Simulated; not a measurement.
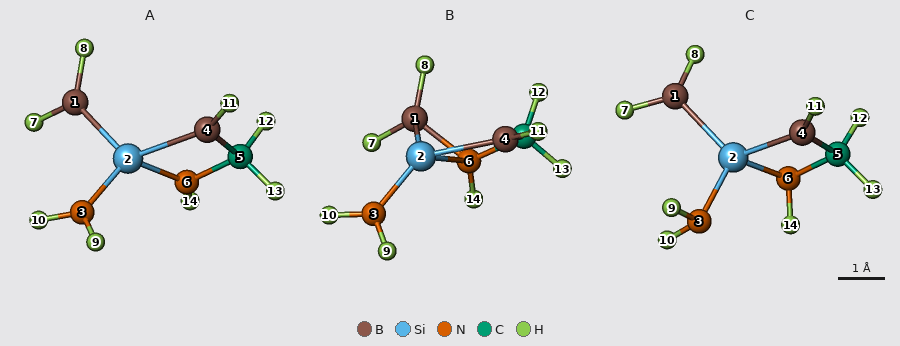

3 geometries from one relaxation of CH8B2N2Si, in shuffled order. A ball-and-stick model, seen at a tilt.

The run was meant to prepare an end point of a later path (torsion) calculation, from a guessed geometry; whether the relaxed structure still is that end point isn't judged here.

The calculation used an electronic-structure code, RKS PBE/def2-SVP. Settings: no spin polarisation; force threshold 0.015 eV/Å; at most 40 steps.

Q: Put them in the order of the run, from the start to the converged end.

A: C, A, B. They are steps 0, 13, 31, at +255.2 kJ/mol, +124.1 kJ/mol relative to the last. Over 30 accepted moves (31 points after the start) the energy falls by 255.2 kJ/mol. Largest force component: 2.9 eV/Å at the start, 0.011 eV/Å at the end. The line search rejected the trial step at point 11 of the run, counted from 0. H7 moves most after the best rigid fit: 1.63 Å. By element the largest moves are H 1.63 Å, B 1.15 Å, Si 0.73 Å, N 0.73 Å, C 0.50 Å. Near-neighbour distances that change, for instance: B1–N6 3.140 → 1.530 Å, Si2–N6 1.771 → 2.038 Å, Si2–B4 1.860 → 1.960 Å, B1–Si2 1.979 → 2.073 Å. New bonds form: B1–N6 (3.14 → 1.53 Å). Bond angles that change, for instance: B1–Si2–N6 113.6° → 43.7°, Si2–N6–H14 106.1° → 125.3°, N3–Si2–B4 112.2° → 130.7°.

Run time: the PBE/def2-SVP relaxation behind this (14 atoms in its input) took 1.7 min of wall time on 2 threads of Arm Neoverse V1, with a peak memory of 0.17 GiB. Launch command: `dft run input.yaml --threads 2 --pin off --max-ram 3072MiB --backend cpu --events-out ev --progress --plain --runs-dir out`. The host was shared with other jobs. The program was a development build.
